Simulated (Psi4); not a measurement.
## Single-point calculation of PHF2

System: PHF2 (difluorophosphine), SMILES FPF.
Method: LCCD/aug-cc-pV(D+d)Z, RHF, DKH2 (Psi4 1.11).

The geometry comes from this level: GFN2-xTB.

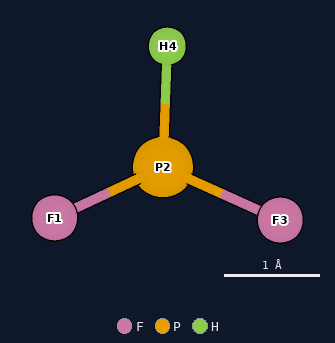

Fig. 1: The structure (ball-and-stick view, seen at a tilt; atoms are numbered from 1 in the order of the input). Bond lengths as drawn: F–P 1.62 Å and H–P 1.42 Å.

## Input file (job.inp)
```
memory 1.6 GB

molecule m {
  0 1
  F
  P 1 R2
  F 2 R3 1 A3
  H 2 R4 3 A4 1 D4

  R2 = 1.616743
  R3 = 1.616712
  A3 = 94.74837
  R4 = 1.418362
  A4 = 92.61156
  D4 = 92.79116
  symmetry c1
}

set globals {
  reference rhf
  scf_type pk
  freeze_core true
  cc_type conv
  screening density
  guess core
  s_orthogonalization canonical
  maxiter 60
  relativistic dkh
  dkh_order 2
}

energy_value, wavefunction = energy('lccd/aug-cc-pV(D+d)Z', return_wfn=True)
print_variables()
```

Machine: 1 thread of Intel Xeon (Sapphire Rapids), 192 GiB of memory available, shared host.

Run as:
```bash
psi4 -n 1 job.inp job.out
```

## Output
```
Psi4 1.11 release

Relativistic analytic gradients are not implemented yet, re-routing to finite differences.

   => Loading Basis Set <=

    Name: AUG-CC-PV(D+D)Z
    Role: ORBITAL
    Keyword: BASIS

         ---------------------------------------------------------
                                   SCF
                              RHF Reference
                        1 Threads,   1525 MiB Core
         ---------------------------------------------------------

  ==> Geometry <==

    Molecular point group: c1
    Full point group: C1

    Geometry (in Angstrom), charge = 0, multiplicity = 1:

       Center              X                  Y                   Z               Mass
    ------------   -----------------  -----------------  -----------------  -----------------
         F            0.020381748651     0.436404173817    -1.215061149114    18.998403162730
         P            0.020381748651     0.436404173817     0.401681850886    30.973761998420
         F            0.020381748651    -1.174759040855     0.535513037956    18.998403162730
         H           -1.394826227707     0.506520884002     0.465091579227     1.007825032230

  Running in c1 symmetry.

  Rotational constants: A =      0.73525  B =      0.30261  C =      0.22550 [cm^-1]
  Rotational constants: A =  22042.27325  B =   9071.98468  C =   6760.21741 [MHz]
  Nuclear repulsion =  116.320287340237300

  Charge       = 0
  Multiplicity = 1
  Electrons    = 34
  Nalpha       = 17
  Nbeta        = 17

  ==> Algorithm <==

  SCF Algorithm Type is PK.
  DIIS enabled.
  MOM disabled.
  Fractional occupation disabled.
  Guess Type is CORE.
  Energy threshold   = 1.00e-08
  Density threshold  = 1.00e-08
  Integral threshold = 1.00e-12

  ==> Primary Basis <==

  Basis Set: AUG-CC-PV(D+D)Z
    Blend: AUG-CC-PV(D+D)Z
    Number of shells: 35
    Number of basis functions: 87
    Number of Cartesian functions: 94
    Spherical Harmonics?: true
    Max angular momentum: 2

   => Loading Basis Set <=

    Name: (AUG-CC-PV(D+D)Z AUX)
    Role: DECON
    Keyword: BASIS_RELATIVISTIC

RuntimeError:
Fatal Error: SCREENING=DENSITY has not been implemented for PK.

Printing out the relevant lines from the Psithon --> Python processed input file:
    core.set_global_option("GUESS", "core")
    core.set_global_option("S_ORTHOGONALIZATION", "canonical")
    core.set_global_option("MAXITER", 60)
    core.set_global_option("RELATIVISTIC", "dkh")
    core.set_global_option("DKH_ORDER", 2)
--> energy_value, wavefunction = energy('lccd/aug-cc-pV(D+d)Z', return_wfn=True)
    print_variables()

!----------------------------------------------------------------------------------!
!                                                                                  !
! Fatal Error: SCREENING=DENSITY has not been implemented for PK.                  !
!                                                                                  !
!----------------------------------------------------------------------------------!

    Psi4 run time: 0:00:00.37
```

## What the run reported

- outcome: refused by the program

## What went wrong

Settings chosen away from the usual ones: screening set to density; guess set to core; s_orthogonalization set to canonical. The program refused the input: “Fatal Error: SCREENING=DENSITY has not been implemented for PK.”

Time and hardware: the Psi4 run behind this (4 atoms in its input) lasted 3.3 s of wall time on one thread of Intel Xeon Platinum 8488C (Sapphire Rapids). The machine was shared with other jobs, which can slow a run.
